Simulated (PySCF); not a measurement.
# Cs$_{2}$O···H$_{2}$O···H$_{2}$O: what the fields show

```yaml
atoms:
  - { symbol: Cs, position_ang: [0.0000, 0.0000, 2.5165] }
  - { symbol: Cs, position_ang: [0.0000, 0.0000, -2.5165] }
  - { symbol: O, position_ang: [0.0000, 0.0000, 0.0000] }
  - { symbol: O, position_ang: [0.0000, 0.0000, 5.8368] }
  - { symbol: H, position_ang: [0.7650, 0.0000, 6.4472] }
  - { symbol: H, position_ang: [-0.7650, 0.0000, 6.4472] }
  - { symbol: O, position_ang: [0.0000, 0.0000, -5.8368] }
  - { symbol: H, position_ang: [0.7650, 0.0000, -6.4472] }
  - { symbol: H, position_ang: [-0.7650, 0.0000, -6.4472] }
```

Core potentials replace the inner electrons of Cs.

Computed with RKS BP86, Cs def2-SVP with ECP46, O def2-SVP, H def2-SVP; non-relativistic Hamiltonian with scalar-relativistic core potentials where named; density fitting (PySCF 2.14.0).

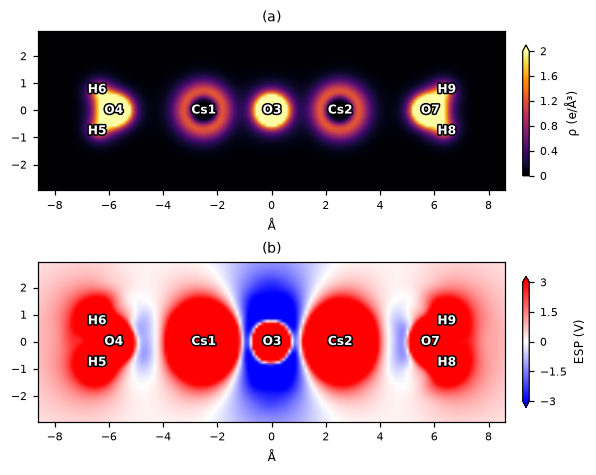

Figure 1. (a) electron density; (b) electrostatic potential on the molecular plane.

**What do the fields say about this system?**

- The plane passes through Cs, O and H nuclei.
- Cs1···O4 (3.32 Å): the density falls to about 0.07 e/Å³ on the way.
- Cs–O (2.52 Å): ρ at the midpoint is about 0.35 e/Å³, with its minimum of 0.3 e/Å³ about 1.4 Å from Cs.
- O–H (0.98 Å): ρ is about 3.5 e/Å³ halfway.
- Outside the dense part of the complex the potential is most negative (−6.4 V) near O3.

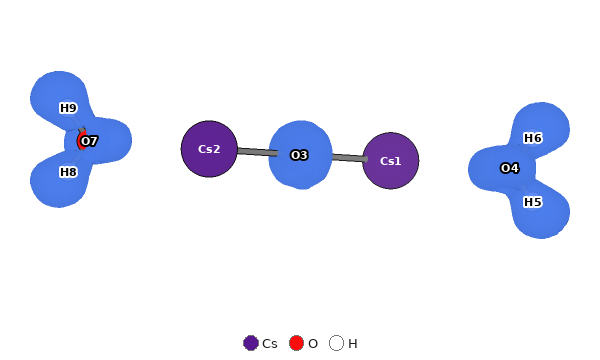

Figure 2. Isosurface of the electron localisation function at 0.8 (blue), seen at an oblique angle. Only the valence region is drawn (cores and ρ < 0.01 e/Å³ removed).

**Describe the localisation domains.**

The surface consists of one region wrapped around O (its valence shell) and two joined regions spread over several atoms (H, O), in which their bonds and any lone pairs are merged. Along the contacts the grid gives the following. Cs1···O4 (3.32 Å): the ELF dips to about 0.05 between them. Cs–O (2.52 Å): the ELF is about 0.20 at the midpoint (a largely ionic contact).

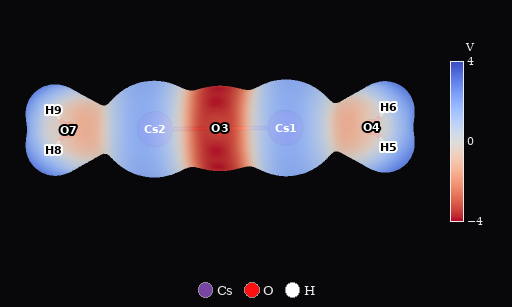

Figure 3. The electrostatic potential painted on the density surface at 0.004 e/bohr³, seen at a tilt; red is negative and blue positive.

**Describe the electrostatic potential map.**

The most negative region (about −3.9 V, or −90 kcal/mol for a unit charge) lies over O3, the most positive (about +2.9 V, or +67 kcal/mol for a unit charge) over H5, H6, H8 and H9. O3 is a likely acceptor of a hydrogen bond.

**How polar is the complex by this calculation?**

Its dipole moment is zero.

Timing: the PySCF run behind this (9 atoms in its input) needed 13 s of wall time on 2 threads of Arm Neoverse V1. The host was shared with other jobs, which can slow a run.
